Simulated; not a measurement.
# States layer by layer in Nb(321)

The density of states of Nb(321), projected onto the atoms of each layer (PBE-D3(BJ), 22 × 10 k-points in the plane). Symbols along the top name the layers, the dashed line is the Fermi level. The brightest or darkest 1 % of values share one colour.

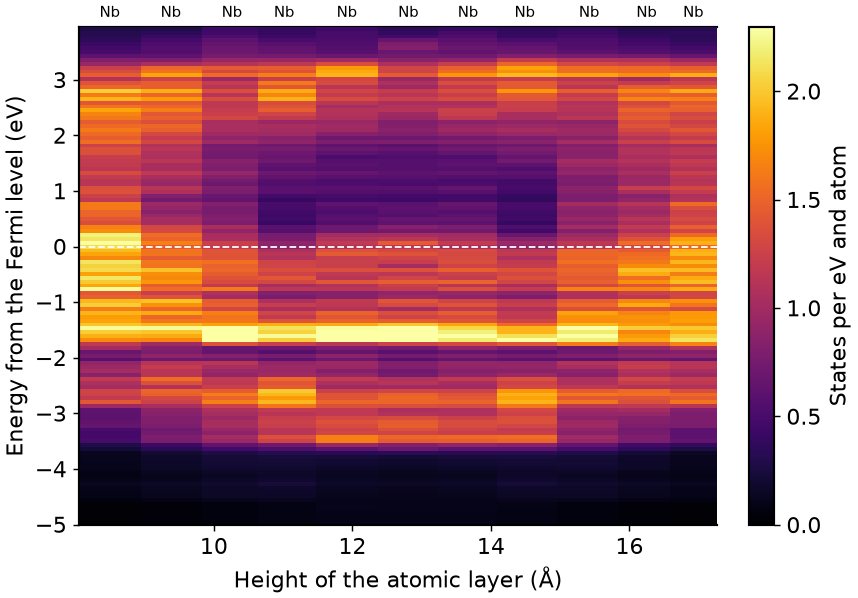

Within 1 eV of the Fermi level the lowest layer holds 1.78 states per eV and atom, the topmost 1.55 and the middle one 0.99. Of the filled states down to −5 eV, those at the surface spread less (root-mean-square width 1.02 eV) than those in the middle (1.13 eV), as atoms with fewer neighbours have narrower bands. Near the lower face the layers keep the bulk's spacing, near the upper one they are relaxed.

Values given without a source come from calculations.

Run time: 3 min on 4 threads of Intel Xeon Platinum 8375C at 2.90GHz (Ice Lake), shared host (SCF and DOS, PBE-D3(BJ), Nb, 11 atoms, k-mesh 22×10×1, cutoff 420 eV).
